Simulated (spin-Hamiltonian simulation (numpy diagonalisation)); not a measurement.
# A muon and two ¹H nuclei

Without an applied field, a muon's spin precesses in the fields of nearby nuclear moments. The curve is computed for a muon at rest with two ¹H nuclei on opposite sides, both 0.98 Å away, averaged over a powder.

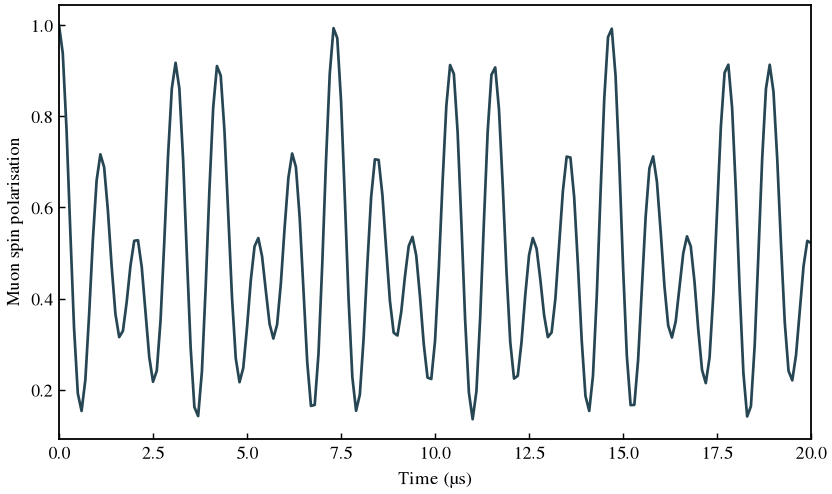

The polarisation first falls to 0.15 at 0.6 µs. Several frequencies overlap in the signal; the strongest parts are near 0.95 and 0.68 MHz. They scale with the dipolar frequency (μ₀/4π) h γ_μ γ_n / r³, 0.401 MHz for the ¹H nuclei, and so with 1/r³: the signal measures the distance to them. For this arrangement of nuclei a share of 0.49 doesn't oscillate.
